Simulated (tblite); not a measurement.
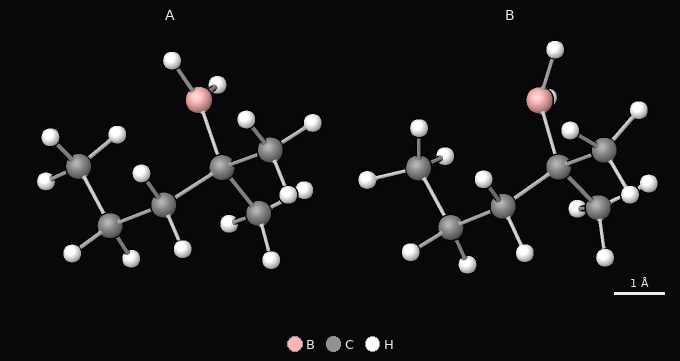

Two geometries of C₆H₁₅B, drawn at one scale. One is the start of a relaxation, the other its converged end. A ball-and-stick model, seen at a tilt.

Computed with GFN2-xTB geometry optimisation, gas phase (tblite 0.8.0). 

Which of the two is the end point?

Answer. Structure A is the relaxed one. The atom that moves furthest after the best rigid fit is an H atom (0.91 Å). By element the largest moves are H 0.91 Å, C 0.14 Å, B 0.01 Å. Some distances before and after: C–C 1.481 → 1.545 Å, C–H 1.133 → 1.088 Å, C–C 1.485 → 1.527 Å, B–H 1.208 → 1.171 Å. Among the angles between lasting bonds that change: H–B–H 112.2° → 119.0°, H–C–H 114.7° → 107.8°, C–C–H 104.3° → 111.0°. Groups turn about C–C by about 35°. After 85 geometry steps the energy has fallen by 94.1 kJ/mol. The run took 0.57 s on 1 thread of Arm Neoverse V1, with other jobs on the host.
